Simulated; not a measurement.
# Manganese, beta-Sn type under RPBE: ground state and equation of state, part 2 of 2

What does RPBE give for manganese in the beta-Sn type structure? We relax it, solve it on a dense k-mesh, then scale the cell to 7 volumes from 88 to 112 % of the relaxed one and try a fit of the equation of state. The start is ferromagnetic. The k-meshes are 14×14×10 for the relaxation; 27×27×13 for the dense run; 18×18×9 for the volumes.

DFT, RPBE, plane waves (420 eV) with PAW, scalar-relativistic. Earlier steps stand in the parts before.

## Step 4: At 88 % of the relaxed volume

Contents of input.yaml:

```yaml
crystal:
  lattice:
    - [-1.6091553069, 1.3231507021, 1.1794787503]
    - [1.3231507021, -1.6091553069, 1.1794787503]
    - [2.9861675309, 2.9861675309, -1.7032967079]
  atoms:
    - { symbol: Mn, position: [0.9584450554, 0.0415549446, 0.0], spin: 3.0 }
    - { symbol: Mn, position: [0.7915549446, 0.2084450554, 0.5], spin: 3.0 }
hamiltonian:
  xc: rpbe
  pseudopotentials:
    kind: paw
    paw:
      Mn: "pseudopotentials/Mn.paw"
basis:
  ecutwfc: 420
  fft_grid_basis: typed
kpoints:
  mp_grid: { grid: [18, 18, 9], shift: [0, 0, 0] }
magnetization:
  spin_polarized: true
scf:
  occupations: { method: fermi_dirac, width: 0.05 }
  lower_state_search: "off"
output:
  stress: true
```

Log, shortened:

```text
Warning: RAYON_NUM_THREADS=2 ignored (pool sized by the plan → 2); use --threads N
[...]
Pseudopotentials: kind: paw
Pseudopotential: Mn, paw, valence charge 15, recommended cutoff 420 eV (normal), <dir>
Functional definition: RPBE
[...]
Crystal: 2 atoms, lattice volume = 19.227 Å³
Basis set: ecut = 420 eV, 377 PW (Γ)
Bands: 22, of which v1, the nominal top of the filled ones, is band 15 counted from 1 (14 counted from 0)
Symmetry: 4 space group operations
Space group: C2/c (ITA 15), of the structure as read, at distance tolerance 2.7e-5 Å
[...]
WARN: the starting moments were not kept: the SCF closed with an absolute magnetisation of 5.4e-6 μB, where they sum to 6 μB in size (2 sites). That is at most 0.1 of that sum. Measured as dr2_m measures the in/out step, that magnetisation stands 1.3e-11 eV from none, at or under the [...]
SCF converged after 12 iterations
Magnetization: 0.0000 μB (15.0000 up, 15.0000 down)
Absolute magnetization: 0.0000 μB (∫|ρ↑−ρ↓|, with the PAW one-centre terms)
Spin contamination: 0.0000 ħ² per cell (⟨S²⟩ above its minimum at these occupations)
Per-site moments (μB) at R_I (Å): [(2.115356262628625e-6, 0.9814649806010458), (2.115356262758781e-6, 0.9814649806010458)]
Free energy (F): -7806.435492 eV
[...]
E sigma→0 (E₀):  -7806.425257 eV
Entropy (-TS):   -0.020471 eV (-10.235 meV/atom)
Fermi energy:    23.105031 eV
[...]
--- Stress (GPa, compression-positive) ---
       44.772066       0.049334      -0.021840
        0.049334      44.772066      -0.021840
       -0.021840      -0.021840      44.783544
  P = ⅓ Tr σ = 44.7759 GPa (447.759 kbar)
```

Run time: 31 s. Hardware: 2 threads of Intel Xeon Platinum 8259CL at 2.50GHz (Skylake/Cascade Lake), shared host; peak memory 0.77 GiB.

## Step 5: At 92 % of the relaxed volume

input.yaml: that of step 4 with these lines changed.

```diff
@@ -2,5 +2,5 @@
   lattice:
-    - [-1.6091553069, 1.3231507021, 1.1794787503]
-    - [1.3231507021, -1.6091553069, 1.1794787503]
-    - [2.9861675309, 2.9861675309, -1.7032967079]
+    - [-1.6331760917, 1.342902132, 1.1970855066]
+    - [1.342902132, -1.6331760917, 1.1970855066]
+    - [3.0307437674, 3.0307437674, -1.7287227954]
   atoms:
```

Log, shortened:

```text
Warning: RAYON_NUM_THREADS=2 ignored (pool sized by the plan → 2); use --threads N
[...]
Pseudopotentials: kind: paw
Pseudopotential: Mn, paw, valence charge 15, recommended cutoff 420 eV (normal), <dir>
Functional definition: RPBE
[...]
Crystal: 2 atoms, lattice volume = 20.101 Å³
Basis set: ecut = 420 eV, 391 PW (Γ)
Bands: 22, of which v1, the nominal top of the filled ones, is band 15 counted from 1 (14 counted from 0)
Symmetry: 4 space group operations
Space group: C2/c (ITA 15), of the structure as read, at distance tolerance 2.7e-5 Å
[...]
WARN: the starting moments were not kept: the SCF closed with an absolute magnetisation of 8.6e-6 μB, where they sum to 6 μB in size (2 sites). That is at most 0.1 of that sum. Measured as dr2_m measures the in/out step, that magnetisation stands 4.0e-11 eV from none, at or under the [...]
SCF converged after 12 iterations
Magnetization: 0.0000 μB (15.0000 up, 15.0000 down)
Absolute magnetization: 0.0000 μB (∫|ρ↑−ρ↓|, with the PAW one-centre terms)
Spin contamination: 0.0000 ħ² per cell (⟨S²⟩ above its minimum at these occupations)
Per-site moments (μB) at R_I (Å): [(3.3343133184529994e-6, 0.9961158716348784), (3.334313318555712e-6, 0.9961158716348784)]
Free energy (F): -7806.628237 eV
[...]
E sigma→0 (E₀):  -7806.617406 eV
Entropy (-TS):   -0.021662 eV (-10.831 meV/atom)
Fermi energy:    21.951814 eV
[...]
--- Stress (GPa, compression-positive) ---
       26.584209       0.075062      -0.003704
        0.075062      26.584209      -0.003704
       -0.003704      -0.003704      26.501823
  P = ⅓ Tr σ = 26.5567 GPa (265.567 kbar)
```

Run time: 31 s. Hardware: 2 threads of Intel Xeon Platinum 8259CL at 2.50GHz (Skylake/Cascade Lake), shared host; peak memory 0.78 GiB.

## Step 6: At 96 % of the relaxed volume

input.yaml: that of step 5 with these lines changed.

```diff
@@ -2,5 +2,5 @@
   lattice:
-    - [-1.6331760917, 1.342902132, 1.1970855066]
-    - [1.342902132, -1.6331760917, 1.1970855066]
-    - [3.0307437674, 3.0307437674, -1.7287227954]
+    - [-1.6565103313, 1.3620890404, 1.2141890389]
+    - [1.3620890404, -1.6565103313, 1.2141890389]
+    - [3.0740459573, 3.0740459573, -1.7534221724]
   atoms:
```

Log, shortened:

```text
Warning: RAYON_NUM_THREADS=2 ignored (pool sized by the plan → 2); use --threads N
[...]
Pseudopotentials: kind: paw
Pseudopotential: Mn, paw, valence charge 15, recommended cutoff 420 eV (normal), <dir>
Functional definition: RPBE
[...]
Crystal: 2 atoms, lattice volume = 20.975 Å³
Basis set: ecut = 420 eV, 391 PW (Γ)
Bands: 22, of which v1, the nominal top of the filled ones, is band 15 counted from 1 (14 counted from 0)
Symmetry: 4 space group operations
Space group: C2/c (ITA 15), of the structure as read, at distance tolerance 2.8e-5 Å
[...]
WARN: the starting moments were not kept: the SCF closed with an absolute magnetisation of 3.4e-6 μB, where they sum to 6 μB in size (2 sites). That is at most 0.1 of that sum. Measured as dr2_m measures the in/out step, that magnetisation stands 5.5e-12 eV from none, at or under the [...]
SCF converged after 14 iterations
Magnetization: 0.0000 μB (15.0000 up, 15.0000 down)
Absolute magnetization: 0.0000 μB (∫|ρ↑−ρ↓|, with the PAW one-centre terms)
Spin contamination: 0.0000 ħ² per cell (⟨S²⟩ above its minimum at these occupations)
Per-site moments (μB) at R_I (Å): [(7.978745344428791e-7, 1.0103480212043208), (7.978745346211638e-7, 1.0103480212043208)]
Free energy (F): -7806.731650 eV
[...]
E sigma→0 (E₀):  -7806.720237 eV
Entropy (-TS):   -0.022827 eV (-11.414 meV/atom)
Fermi energy:    20.892552 eV
[...]
--- Stress (GPa, compression-positive) ---
       11.930523       0.079488       0.004132
        0.079488      11.930523       0.004132
        0.004132       0.004132      11.811955
  P = ⅓ Tr σ = 11.8910 GPa (118.910 kbar)
```

Run time: 34 s. Hardware: 2 threads of Intel Xeon Platinum 8259CL at 2.50GHz (Skylake/Cascade Lake), shared host; peak memory 0.8 GiB.

## Step 7: At 100 % of the relaxed volume

input.yaml: that of step 6 with these lines changed.

```diff
@@ -2,5 +2,5 @@
   lattice:
-    - [-1.6565103313, 1.3620890404, 1.2141890389]
-    - [1.3620890404, -1.6565103313, 1.2141890389]
-    - [3.0740459573, 3.0740459573, -1.7534221724]
+    - [-1.6792050737, 1.3807501133, 1.2308238325]
+    - [1.3807501133, -1.6792050737, 1.2308238325]
+    - [3.1161614093, 3.1161614093, -1.7774446393]
   atoms:
@@ -26 +26,5 @@
   stress: true
+  write_density: true
+  write_potential: true
+  elf: true
+  volumetric_format: npy
```

Log, shortened:

```text
Warning: RAYON_NUM_THREADS=2 ignored (pool sized by the plan → 2); use --threads N
[...]
Pseudopotentials: kind: paw
Pseudopotential: Mn, paw, valence charge 15, recommended cutoff 420 eV (normal), <dir>
Functional definition: RPBE
[...]
Crystal: 2 atoms, lattice volume = 21.849 Å³
Basis set: ecut = 420 eV, 403 PW (Γ)
Bands: 22, of which v1, the nominal top of the filled ones, is band 15 counted from 1 (14 counted from 0)
Symmetry: 4 space group operations
Space group: C2/c (ITA 15), of the structure as read, at distance tolerance 2.8e-5 Å
[...]
WARN: the starting moments were not kept: the SCF closed with an absolute magnetisation of 2.7e-6 μB, where they sum to 6 μB in size (2 sites). That is at most 0.1 of that sum. Measured as dr2_m measures the in/out step, that magnetisation stands 2.2e-12 eV from none, at or under the [...]
Spin contamination: 0.0000 ħ² per cell (⟨S²⟩ above its minimum at these occupations)
Per-site moments (μB) at R_I (Å): [(-1.0221829208917353e-7, 1.0241901251407604), (-1.022182919903856e-7, 1.0241901251407604)]
Free energy (F): -7806.763125 eV
[...]
E sigma→0 (E₀):  -7806.751127 eV
Entropy (-TS):   -0.023996 eV (-11.998 meV/atom)
Fermi energy:    19.916321 eV
[...]
--- Stress (GPa, compression-positive) ---
        0.116665       0.068194       0.004925
        0.068194       0.116665       0.004925
        0.004925       0.004925      -0.000934
  P = ⅓ Tr σ = 0.0775 GPa (0.775 kbar)
--- Band table (eV; the first three rows and the last of 1550) ---
[... band rows left out ...]
[...]
```

Run time: 53 s. Hardware: 2 threads of Intel Xeon Platinum 8259CL at 2.50GHz (Skylake/Cascade Lake), shared host; peak memory 0.8 GiB.

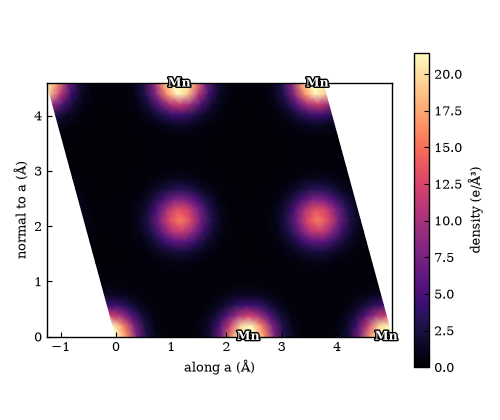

Density in a lattice plane of the grid's cell (edges 2.50 and 4.75 Å, at 0.042 of the third edge), which holds Mn. Only atoms in the plane are labelled; the density scale stops at 21.45 e/Å³. It is the smooth density of the valence electrons, not physical close to the nuclei.

## Step 8: At 104 % of the relaxed volume

input.yaml: that of step 7 with these lines changed.

```diff
@@ -2,5 +2,5 @@
   lattice:
-    - [-1.6792050737, 1.3807501133, 1.2308238325]
-    - [1.3807501133, -1.6792050737, 1.2308238325]
-    - [3.1161614093, 3.1161614093, -1.7774446393]
+    - [-1.7013024114, 1.3989199616, 1.2470207404]
+    - [1.3989199616, -1.7013024114, 1.2470207404]
+    - [3.1571682357, 3.1571682357, -1.8008347511]
   atoms:
@@ -26,5 +26 @@
   stress: true
-  write_density: true
-  write_potential: true
-  elf: true
-  volumetric_format: npy
```

Log, shortened:

```text
Warning: RAYON_NUM_THREADS=2 ignored (pool sized by the plan → 2); use --threads N
[...]
Pseudopotentials: kind: paw
Pseudopotential: Mn, paw, valence charge 15, recommended cutoff 420 eV (normal), <dir>
Functional definition: RPBE
[...]
Crystal: 2 atoms, lattice volume = 22.723 Å³
Basis set: ecut = 420 eV, 451 PW (Γ)
Bands: 22, of which v1, the nominal top of the filled ones, is band 15 counted from 1 (14 counted from 0)
Symmetry: 4 space group operations
Space group: C2/c (ITA 15), of the structure as read, at distance tolerance 2.8e-5 Å
[...]
WARN: the starting moments were not kept: the SCF closed with an absolute magnetisation of 8.6e-6 μB, where they sum to 6 μB in size (2 sites). That is at most 0.1 of that sum. Measured as dr2_m measures the in/out step, that magnetisation stands 3.2e-11 eV from none, at or under the [...]
Magnetization: -0.0000 μB (15.0000 up, 15.0000 down)
Absolute magnetization: 0.0000 μB (∫|ρ↑−ρ↓|, with the PAW one-centre terms)
Spin contamination: 0.0000 ħ² per cell (⟨S²⟩ above its minimum at these occupations)
Per-site moments (μB) at R_I (Å): [(-2.797889656624764e-6, 1.0376678565894069), (-2.7978896564924185e-6, 1.0376678565894069)]
Free energy (F): -7806.736662 eV
[...]
E sigma→0 (E₀):  -7806.724065 eV
Entropy (-TS):   -0.025195 eV (-12.597 meV/atom)
Fermi energy:    19.013799 eV
[...]
--- Stress (GPa, compression-positive) ---
       -9.402318       0.045579       0.001279
        0.045579      -9.402318       0.001279
        0.001279       0.001279      -9.497501
  P = ⅓ Tr σ = -9.4340 GPa (-94.340 kbar)
```

It took 43 s on 2 threads of Intel Xeon Platinum 8259CL at 2.50GHz (Skylake/Cascade Lake), shared host; peak memory 0.83 GiB.

## Step 9: At 108 % of the relaxed volume

input.yaml: that of step 8 with these lines changed.

```diff
@@ -2,5 +2,5 @@
   lattice:
-    - [-1.7013024114, 1.3989199616, 1.2470207404]
-    - [1.3989199616, -1.7013024114, 1.2470207404]
-    - [3.1571682357, 3.1571682357, -1.8008347511]
+    - [-1.7228401714, 1.4166296892, 1.2628074889]
+    - [1.4166296892, -1.7228401714, 1.2628074889]
+    - [3.1971366335, 3.1971366335, -1.8236325479]
   atoms:
```

Log, shortened:

```text
Warning: RAYON_NUM_THREADS=2 ignored (pool sized by the plan → 2); use --threads N
[...]
Pseudopotentials: kind: paw
Pseudopotential: Mn, paw, valence charge 15, recommended cutoff 420 eV (normal), <dir>
Functional definition: RPBE
[...]
Crystal: 2 atoms, lattice volume = 23.597 Å³
Basis set: ecut = 420 eV, 463 PW (Γ)
Bands: 22, of which v1, the nominal top of the filled ones, is band 15 counted from 1 (14 counted from 0)
Symmetry: 4 space group operations
Space group: C2/c (ITA 15), of the structure as read, at distance tolerance 2.9e-5 Å
[...]
WARN: the starting moments were not kept: the SCF closed with an absolute magnetisation of 5.3e-6 μB, where they sum to 6 μB in size (2 sites). That is at most 0.1 of that sum. Measured as dr2_m measures the in/out step, that magnetisation stands 1.2e-11 eV from none, at or under the [...]
SCF converged after 16 iterations
Magnetization: 0.0000 μB (15.0000 up, 15.0000 down)
Absolute magnetization: 0.0000 μB (∫|ρ↑−ρ↓|, with the PAW one-centre terms)
Spin contamination: 0.0000 ħ² per cell (⟨S²⟩ above its minimum at these occupations)
Per-site moments (μB) at R_I (Å): [(8.929217943960848e-7, 1.0508042872514998), (8.9292179450767e-7, 1.0508042872514998)]
Free energy (F): -7806.663582 eV
[...]
E sigma→0 (E₀):  -7806.650363 eV
Entropy (-TS):   -0.026438 eV (-13.219 meV/atom)
Fermi energy:    18.176984 eV
[...]
--- Stress (GPa, compression-positive) ---
      -17.059206       0.015121      -0.004868
        0.015121     -17.059206      -0.004868
       -0.004868      -0.004868     -17.121224
  P = ⅓ Tr σ = -17.0799 GPa (-170.799 kbar)
```

Run time: 46 s. Hardware: 2 threads of Intel Xeon Platinum 8259CL at 2.50GHz (Skylake/Cascade Lake), shared host; peak memory 0.84 GiB.

## Step 10: At 112 % of the relaxed volume

input.yaml: that of step 9 with these lines changed.

```diff
@@ -2,5 +2,5 @@
   lattice:
-    - [-1.7228401714, 1.4166296892, 1.2628074889]
-    - [1.4166296892, -1.7228401714, 1.2628074889]
-    - [3.1971366335, 3.1971366335, -1.8236325479]
+    - [-1.7438524882, 1.4339073638, 1.2782090982]
+    - [1.4339073638, -1.7438524882, 1.2782090982]
+    - [3.2361299476, 3.2361299476, -1.8458741612]
   atoms:
```

Log, shortened:

```text
Warning: RAYON_NUM_THREADS=2 ignored (pool sized by the plan → 2); use --threads N
[...]
Pseudopotentials: kind: paw
Pseudopotential: Mn, paw, valence charge 15, recommended cutoff 420 eV (normal), <dir>
Functional definition: RPBE
[...]
Crystal: 2 atoms, lattice volume = 24.471 Å³
Basis set: ecut = 420 eV, 465 PW (Γ)
Bands: 22, of which v1, the nominal top of the filled ones, is band 15 counted from 1 (14 counted from 0)
Symmetry: 4 space group operations
Space group: C2/c (ITA 15), of the structure as read, at distance tolerance 2.9e-5 Å
[...]
WARN: the starting moments were not kept: the SCF closed with an absolute magnetisation of 7.0e-6 μB, where they sum to 6 μB in size (2 sites). That is at most 0.1 of that sum. Measured as dr2_m measures the in/out step, that magnetisation stands 3.1e-11 eV from none, at or under the [...]
Magnetization: 0.0000 μB (15.0000 up, 15.0000 down)
Absolute magnetization: 0.0000 μB (∫|ρ↑−ρ↓|, with the PAW one-centre terms)
Spin contamination: 0.0000 ħ² per cell (⟨S²⟩ above its minimum at these occupations)
Per-site moments (μB) at R_I (Å): [(2.7499996531541547e-6, 1.0636202367562655), (2.7499996533554386e-6, 1.0636202367562655)]
Free energy (F): -7806.553076 eV
[...]
E sigma→0 (E₀):  -7806.539211 eV
Entropy (-TS):   -0.027731 eV (-13.866 meV/atom)
Fermi energy:    17.398965 eV
[...]
--- Stress (GPa, compression-positive) ---
      -23.198274      -0.019261      -0.012317
       -0.019261     -23.198274      -0.012317
       -0.012317      -0.012317     -23.222020
  P = ⅓ Tr σ = -23.2062 GPa (-232.062 kbar)
```

It took 58 s on 2 threads of Intel Xeon Platinum 8259CL at 2.50GHz (Skylake/Cascade Lake), shared host; peak memory 0.85 GiB.

## Step 11: The equation of state

All volumes keep the relaxed shape and fractional coordinates.

| V (Å³/atom) | E − E₀ (meV/atom) | P from the stress (GPa) | P from the fit (GPa) |
| --- | --- | --- | --- |
| 9.614 | 162.9 | 44.78 | 44.73 |
| 10.051 | 66.8 | 26.56 | 26.43 |
| 10.488 | 15.4 | 11.89 | 11.77 |
| 10.925 | 0.0 | 0.08 | -0.03 |
| 11.362 | 13.5 | -9.43 | -9.53 |
| 11.799 | 50.4 | -17.08 | -17.19 |
| 12.236 | 105.9 | -23.21 | -23.38 |

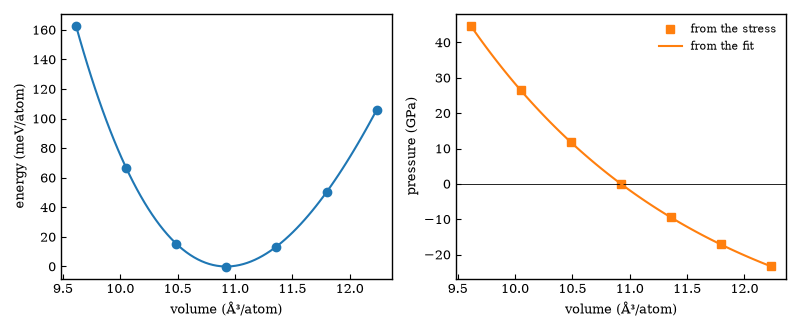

Energy and pressure against volume; the lines are the Birch-Murnaghan fit.

Fit (Birch-Murnaghan, third order): V₀ = 10.924 Å³/atom, B₀ = 264 GPa, B₀′ = 4.4, largest residual 0.04 meV/atom.

Fit and stress differ a little: one follows E(σ → 0), the other the smeared free energy.

## Step 12: Summary of results

The summary covers parts 1 to 2.

| quantity | value |
| --- | --- |
| space group (spins left aside) | P6_3/mmc (No. 194) |
| conventional cell | a = 2.498 Å, c = 4.043 Å (c/a = 1.619) |
| volume | 10.925 Å³/atom |
| shortest distance | 2.483 Å |
| gap on the mesh | none (levels filled in part) |
| magnetic state | non-magnetic |
| relative to alpha-Mn (A12), ferrimagnetic | +95 meV/atom |
| V₀, B₀, B₀′ | 10.924 Å³/atom, 264 GPa, 4.4 |

From the guessed start the volume shrank by 11.4 % in 34 steps. What began as beta-Sn type has relaxed into hcp. What follows belongs to that structure, not to the type named at the start. The mesh has less symmetry than the lattice, which may have let the distortion in. Against the reference form of manganese (alpha-Mn (A12), ferrimagnetic, computed apart with the same settings) it stands 95 meV/atom higher; part of this is magnetic energy, as this run has no moments. The starting moments do not survive. No gap shows: it is a metal or semimetal at this level. B₀ comes out at 264 GPa; letting shape and positions relax at each volume could only lower it.
